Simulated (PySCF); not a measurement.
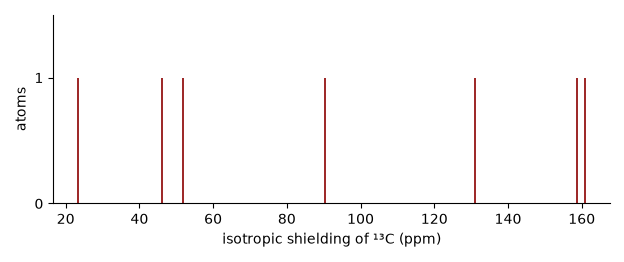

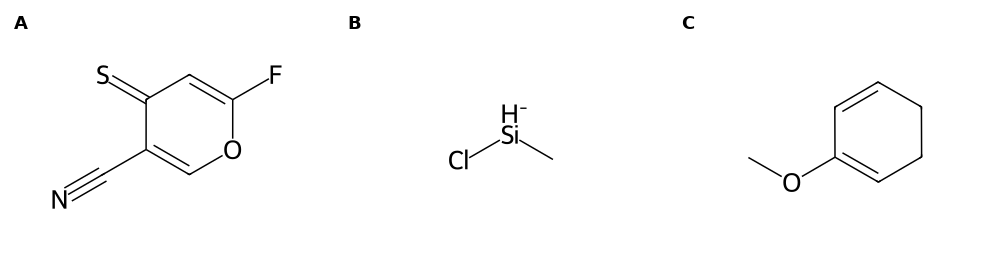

The sticks are computed shieldings of one of the molecules, for one fixed geometry (PBE0-D3(BJ)/def2-SVP) with near-equal lines merged to their mean. Low shielding means a high chemical shift. Method: GIAO PBE0/pcSseg-1 NMR shielding, non-relativistic, IEF-PCM benzene (PySCF 2.14.0).

**Match the spectrum to a structure.**

C, `COC1=CCCC=C1`. Its 7 C atoms give lines at 23.5, 46.2, 51.9, 90.4, 130.9, 158.6, 160.8 ppm.

Timing: 3 timed runs behind this (PBE0/pcSseg-1 NMR shielding; inputs of 7 to 18 atoms) needed 4.2 to 25 s of wall time each, on one thread of Arm Neoverse V2. The hosts were shared with other jobs.
